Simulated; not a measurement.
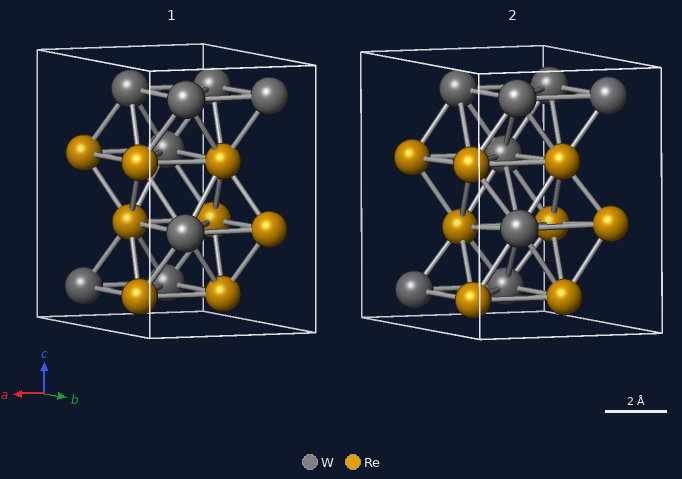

Two geometries of crystalline ReW (a generated structure, set up in P1) (coarse preliminary run), drawn at one scale. One is the start of a relaxation, the other its converged end. Style: ball-and-stick. Shown: the cell of the calculation, from a free direction.

Method: DFT r2SCAN, scalar-relativistic, plane waves, PAW. Set-up: plane-wave cutoff 500 eV; k-point mesh 3 × 3 × 2; occupations gaussian; smearing width 0.1 eV; mesh shifted by (0, 0, 0.5); no spin polarisation; cell and atoms relaxed; force threshold 0.04 eV/Å; at most 50 steps.

Q: Which of the two is the end point?

A: Structure 2 is the relaxed one. Case: elements placed on the hcp lattice at random. A W atom moves most relative to the cell: 0.45 Å along [−1 −2 0]. By element the largest moves are W 0.45 Å, Re 0.43 Å. The volume changes by −1.1 %, with a 5.642 → 6.196 Å (+9.8 %), b 5.642 → 5.420 Å (−3.9 %), c 9.027 → 8.941 Å (−0.9 %), α 90.0° → 92.0°, γ 120.0° → 124.9°. Some distances before and after: Re–Re 3.975 → 3.079 Å, W–W 4.004 → 3.139 Å, Re–W 3.979 → 3.121 Å, W–W 3.951 → 3.124 Å. New near contacts form, among them: W–W (3.93 → 3.22 Å), W–W (3.95 → 3.12 Å), W–W (4.00 → 3.14 Å). The space group (tolerance 0.01 Å) goes from P1 (No. 1) to Cm (No. 8). The energy falls by 4.754 eV per cell of the calculation in 20 accepted moves (24 points after the start). The largest force component goes from 1.9 to 0.016 eV/Å. Pressure: −2.15 GPa at the start and −0.01 GPa at the end. The line search rejected the trial steps at points 14, 18, 19 of the run, counted from 0. The SCF was repeated once at an unchanged geometry on a basis and grid sized afresh for the cell, which shifted the energy by 3.2 meV per cell of the calculation at most.

Limits of the set-up: the k-point mesh may be coarse for a cell with partly filled bands.

The r2SCAN cell relaxation behind this (16 atoms in its input) took 10 min of wall time on 4 threads of Arm Neoverse V2, with a peak memory of 1.7 GiB. Launch command: `dft run input.yaml --threads 4 --pin off --max-ram 9216MiB --backend cpu --events-out ev --progress --plain --runs-dir out`. The host was shared with other jobs. The program was a development build.
